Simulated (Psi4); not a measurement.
# Interaction calculation of N2H2O3 (part 1 of 2)

The run: interaction calculation of N2H2O3, SMILES N#[N+][O-].OO. Method and program: PBE0/cc-pVTZ, RKS (Psi4 1.11).

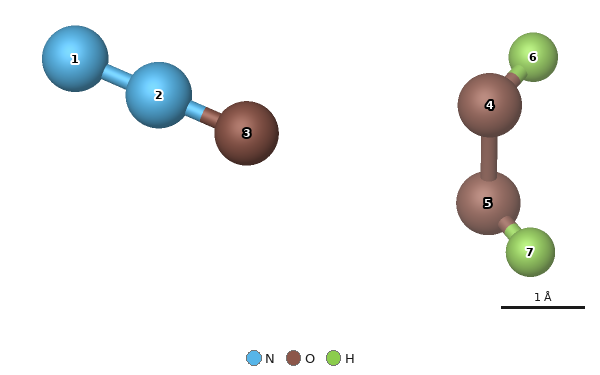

**Figure 1.** The input geometry (ball-and-stick view, seen at a tilt; atoms are numbered from 1 in the order of the input). Bond lengths as drawn: H–O 0.96 Å, N–N 1.12 Å, N–O 1.17 Å and O–O 1.43 Å.

**Input file (job.py)**
```python
import psi4

psi4.set_memory('1600 MB')
psi4.set_num_threads(1)
psi4.core.set_output_file('psi4.out', False)

molecule = psi4.geometry("""
0 1
N     -0.511700     1.001300    -0.167900
N     -0.008400     0.016500    -0.002800
O      0.520100    -1.017800     0.170700
--
0 1
O      4.296610    -1.603280     0.281650
O      4.645490    -2.041610    -1.029210
H      5.153560    -1.308030     0.612790
H      4.488360    -2.990840    -0.955330
symmetry c1
no_reorient
no_com
""")

psi4.set_options({
    'basis': 'cc-pVTZ',
    'reference': 'rks',
})

E = psi4.energy('pbe0', bsse_type='nocp', molecule=molecule)
print('E =', round(E, 9))
for k, v in sorted(psi4.core.scalar_variables().items()):
    print(f'{k:45s} {v:18.10f}')
```

Hardware: 1 thread of Intel Xeon @ 2.60GHz (Ice Lake), 24 GiB of memory available, shared host.

Command:
```bash
python job.py
```

**Log**
```
Psi4 1.11 release

   => Loading Basis Set <=

    Name: CC-PVTZ
    Role: ORBITAL
    Keyword: BASIS

         ---------------------------------------------------------
                                   SCF
                              RKS Reference
                        1 Threads,   1525 MiB Core
         ---------------------------------------------------------

  ==> Geometry <==

    Molecular point group: c1
    Full point group: C1

    Geometry (in Bohr), charge = 0, multiplicity = 1:

       Center              X                  Y                   Z               Mass
    ------------   -----------------  -----------------  -----------------  -----------------
         N           -0.966972858397     1.892182769421    -0.317285016464    14.003074004430
         N           -0.015873699454     0.031180481070    -0.005291233151    14.003074004430
         O            0.982846557851    -1.923363250491     0.322576249616    15.994914619570

  Running in c1 symmetry.

  Rotational constants: A = 390966966.05898  B =      0.42712  C =      0.42712 [cm^-1]
  Rotational constants: A = 11720894775162.40039  B =  12804.82837  C =  12804.82835 [MHz]
  Nuclear repulsion =   61.347861729966247

  Charge       = 0
  Multiplicity = 1
  Electrons    = 22
  Nalpha       = 11
  Nbeta        = 11

  ==> Algorithm <==

  SCF Algorithm Type is DF.
  DIIS enabled.
  MOM disabled.
  Fractional occupation disabled.
  Guess Type is SAD.
  Energy threshold   = 1.00e-06
  Density threshold  = 1.00e-06
  Integral threshold = 1.00e-12

  ==> Primary Basis <==

  Basis Set: CC-PVTZ
    Blend: CC-PVTZ
    Number of shells: 30
    Number of basis functions: 90
    Number of Cartesian functions: 105
    Spherical Harmonics?: true
    Max angular momentum: 3

  ==> DFT Potential <==

   => LibXC <=

    Version 7.1.2

   => Composite Functional: PBE0 <=

    PBE0 Hyb-GGA Exchange-Correlation Functional

    Deriv               =              1
    GGA                 =           TRUE
    Meta                =          FALSE

    Exchange Hybrid     =           TRUE
    MP2 Hybrid          =          FALSE

   => Exchange Functionals <=

    0.7500   Perdew, Burke & Ernzerhof

   => Exact (HF) Exchange <=

    0.2500               HF

   => Correlation Functionals <=

    1.0000   Perdew, Burke & Ernzerhof

   => LibXC Density Thresholds  <==

    XC_HYB_GGA_XC_PBEH:  1.00E-15

   => Molecular Quadrature <=

    Radial Scheme          =       TREUTLER
    Pruning Scheme         =           NONE
    Nuclear Scheme         =       TREUTLER

    Blocking Scheme        =         OCTREE
    BS radius alpha        =              1
    Pruning alpha          =              1
    Radial Points          =             75
    Spherical Points       =            302
    Total Points           =          63744
    Total Blocks           =            546
    Max Points             =            253
    Max Functions          =             90
    Weights Tolerance      =       1.00E-15

   => Loading Basis Set <=

    Name: (CC-PVTZ AUX)
    Role: JKFIT
    Keyword: DF_BASIS_SCF

  ==> Integral Setup <==

  DFHelper Memory: AOs need 0.016 GiB; user supplied 0.967 GiB.
  SCF_SUBTYPE=INCORE selected. In-core MEM_DF algorithm will be used.
  Using in-core AOs.

  ==> MemDFJK: Density-Fitted J/K Matrices <==

    J tasked:                   Yes
    K tasked:                   Yes
    wK tasked:                   No
    Memory [MiB]:               990
    Algorithm:                 Core
    Schwarz Cutoff:           1E-12
    Mask sparsity (%):       0.0000
    Fitting Condition:        1E-10

   => Auxiliary Basis Set <=

  Basis Set: (CC-PVTZ AUX)
    Blend: CC-PVTZ-JKFIT
    Number of shells: 75
    Number of basis functions: 237
    Number of Cartesian functions: 288
    Spherical Harmonics?: true
    Max angular momentum: 4

  Cached 100.0% of DFT collocation blocks in 0.150 [GiB].

  Minimum eigenvalue in the overlap matrix is 6.5958279376E-04.
  Reciprocal condition number of the overlap matrix is 1.4330870046E-04.
    Using symmetric orthogonalization.

  ==> Pre-Iterations <==

  SCF Guess: Superposition of Atomic Densities via on-the-fly atomic UHF (no occupation information).

   -------------------------
    Irrep   Nso     Nmo
   -------------------------
     A         90      90
   -------------------------
    Total      90      90
   -------------------------

  ==> Iterations <==

                           Total Energy        Delta E     RMS |[F,P]|

   @DF-RKS iter SAD:  -184.28101605411752   -1.84281e+02   0.00000e+00
   @DF-RKS iter   1:  -184.45637796740931   -1.75362e-01   5.42611e-03 DIIS/ADIIS
   @DF-RKS iter   2:  -184.35001758466930    1.06360e-01   7.90619e-03 DIIS/ADIIS
   @DF-RKS iter   3:  -184.51155918162038   -1.61542e-01   2.83432e-03 DIIS/ADIIS
   @DF-RKS iter   4:  -184.53299617109985   -2.14370e-02   1.14525e-03 DIIS/ADIIS
   @DF-RKS iter   5:  -184.53682302918287   -3.82686e-03   1.45184e-04 DIIS/ADIIS
   @DF-RKS iter   6:  -184.53689239738344   -6.93682e-05   1.90913e-05 DIIS
   @DF-RKS iter   7:  -184.53689351156908   -1.11419e-06   2.12851e-06 DIIS
   @DF-RKS iter   8:  -184.53689352412437   -1.25553e-08   2.91005e-07 DIIS
  Energy and wave function converged.

  ==> Post-Iterations <==

   Electrons on quadrature grid:
      Ntotal   =   22.0000009138 ; deviation = 9.138e-07

    Orbital Energies [Eh]
    ---------------------

    Doubly Occupied:

       1A    -19.307712     2A    -14.613992     3A    -14.478665
       4A     -1.286283     5A     -1.121908     6A     -0.625818
       7A     -0.588917     8A     -0.588917     9A     -0.494169
      10A     -0.358238    11A     -0.358238

    Virtual:

      12A     -0.002517    13A     -0.002517    14A      0.127644
      15A      0.293862    16A      0.399598    17A      0.399598
      18A      0.430174    19A      0.498499    20A      0.526974
      21A      0.526974    22A      0.562901    23A      0.690035
      24A      0.690035    25A      0.794120    26A      0.794120
      27A      0.899297    28A      0.935941    29A      1.100283
      30A      1.100283    31A      1.160555    32A      1.160555
      33A      1.364654    34A      1.602464    35A      1.602464
      36A      1.669134    37A      1.669134    38A      1.847140
      39A      2.173847    40A      2.232624    41A      2.232624
      42A      2.561041    43A      2.776303    44A      2.776303
      45A      2.954138    46A      3.114818    47A      3.114818
      48A      3.449861    49A      3.449861    50A      3.474585
      51A      3.571071    52A      3.571071    53A      3.657344
      54A      3.657344    55A      4.023808    56A      4.030851
      57A      4.030851    58A      4.070394    59A      4.070394
      60A      4.167529    61A      4.229922    62A      4.229922
      63A      4.261257    64A      4.261258    65A      4.491503
      66A      4.491505    67A      4.631744    68A      4.631745
      69A      4.751271    70A      4.918625    71A      4.918625
      72A      5.106881    73A      5.106881    74A      5.327871
      75A      5.718991    76A      5.718991    77A      5.870161
      78A      5.870161    79A      6.073797    80A      6.236417
      81A      6.236430    82A      6.784700    83A      6.784700
      84A      6.855820    85A      7.348822    86A      7.550104
      87A      7.550104    88A      7.843286    89A     14.105330
      90A     16.495516

    Final Occupation by Irrep:
              A
    DOCC [    11 ]
    NA   [    11 ]
    NB   [    11 ]

  @DF-RKS Final Energy:  -184.53689352412437

   => Energetics <=

    Nuclear Repulsion Energy =             61.3478617299662474
    One-Electron Energy =                -372.1448801605443464
    Two-Electron Energy =                 143.0386557758398851
    DFT Exchange-Correlation Energy =     -16.7785308693861772
    Empirical Dispersion Energy =           0.0000000000000000
    VV10 Nonlocal Energy =                  0.0000000000000000
    Total Energy =                       -184.5368935241243662

Computation Completed

Properties will be evaluated at   0.000000,   0.000000,   0.000000 [a0]

Properties computed using the SCF density matrix

 Multipole Moments:

 ------------------------------------------------------------------------------------
     Multipole            Electronic (a.u.)      Nuclear  (a.u.)        Total (a.u.)
 ------------------------------------------------------------------------------------

 L = 1.  Multiply by 2.5417464519 to convert [e a0] to [Debye]
 Dipole X            :         -0.9831529            0.9828466           -0.0003064
 Dipole Y            :          1.9240114           -1.9233633            0.0006482
 Dipole Z            :         -0.3227107            0.3225762           -0.0001345
 Magnitude           :                                                    0.0007294

 ------------------------------------------------------------------------------------

	total time  =          3 seconds =       0.05 minutes

    Psi4 run time: 0:00:02.44

    -----------------------------------------------------------------------
                               Psi4 1.11 release

    h
    h
    h

    -----------------------------------------------------------------------

    Memory:     1.5 GiB
    Threads:    1
                ecpint, einsums, f̶o̶r̶t̶e̶, gauxc, gcp, g̶d̶m̶a̶, geometric, g̶p̶u̶_̶d̶f̶c̶c̶,
                i̶n̶t̶e̶g̶r̶a̶t̶o̶r̶x̶x̶, i̶p̶i̶, libefp, m̶d̶i̶, m̶p̶2̶d̶, m̶r̶c̶c̶, ooo,
                o̶p̶e̶n̶f̶e̶r̶m̶i̶o̶n̶p̶s̶i̶4̶, pcmsolver, p̶s̶i̶4̶f̶o̶c̶k̶c̶i̶, p̶s̶i̶x̶a̶s̶,
                p̶y̶e̶i̶n̶s̶u̶m̶s̶, r̶e̶s̶p̶, s̶i̶m̶i̶n̶t̶, s̶n̶s̶m̶p̶2̶,
                v̶2̶r̶d̶m̶_̶c̶a̶s̶s̶c̶f̶

  ==> Geometry <==

    Molecular point group: c1
    Full point group: C1

    Geometry (in Bohr), charge = 0, multiplicity = 1:

       Center              X                  Y                   Z               Mass
    ------------   -----------------  -----------------  -----------------  -----------------
         O            8.119416167903    -3.029760102424     0.532241363235    15.994914619570
         O            8.778703818553    -3.858083754996    -1.944925025582    15.994914619570
         H            9.738816971114    -2.471818463883     1.158005272419     1.007825032230
         H            8.481771152460    -5.651868485064    -1.805312059434     1.007825032230

  Running in c1 symmetry.

  Rotational constants: A =      1.02127  B =      0.02081  C =      0.02044 [cm^-1]
  Rotational constants: A =  30616.76674  B =    623.86900  C =    612.91645 [MHz]
  Nuclear repulsion =   37.283103967399548

  Charge       = 0
  Multiplicity = 1
  Electrons    = 18
  Nalpha       = 9
  Nbeta        = 9

  ==> Primary Basis <==

  Basis Set: CC-PVTZ
    Blend: CC-PVTZ
    Number of shells: 32
    Number of basis functions: 88
    Number of Cartesian functions: 100
    Spherical Harmonics?: true
    Max angular momentum: 3

   => Molecular Quadrature <=

    Radial Scheme          =       TREUTLER
    Pruning Scheme         =           NONE
    Nuclear Scheme         =       TREUTLER

    Blocking Scheme        =         OCTREE
    BS radius alpha        =              1
    Pruning alpha          =              1
    Radial Points          =             75
    Spherical Points       =            302
    Total Points           =          87967
    Total Blocks           =            706
    Max Points             =            256
    Max Functions          =             88
    Weights Tolerance      =       1.00E-15

  ==> Integral Setup <==

  DFHelper Memory: AOs need 0.015 GiB; user supplied 0.909 GiB.
  SCF_SUBTYPE=INCORE selected. In-core MEM_DF algorithm will be used.
  Using in-core AOs.

  ==> MemDFJK: Density-Fitted J/K Matrices <==

    J tasked:                   Yes
    K tasked:                   Yes
    wK tasked:                   No
    Memory [MiB]:               930
    Algorithm:                 Core
    Schwarz Cutoff:           1E-12
    Mask sparsity (%):       0.0000
    Fitting Condition:        1E-10

   => Auxiliary Basis Set <=

  Basis Set: (CC-PVTZ AUX)
    Blend: CC-PVTZ-JKFIT
    Number of shells: 70
    Number of basis functions: 218
    Number of Cartesian functions: 262
    Spherical Harmonics?: true
    Max angular momentum: 4

  Cached 100.0% of DFT collocation blocks in 0.209 [GiB].

  Minimum eigenvalue in the overlap matrix is 2.9388382351E-03.
  Reciprocal condition number of the overlap matrix is 5.8358268599E-04.
    Using symmetric orthogonalization.
```

Run time: the Psi4 run behind this (7 atoms in its input) took 15 s of wall time on one thread of Intel Xeon at 2.6 GHz (Ice Lake). The machine was shared, so the time is rough.
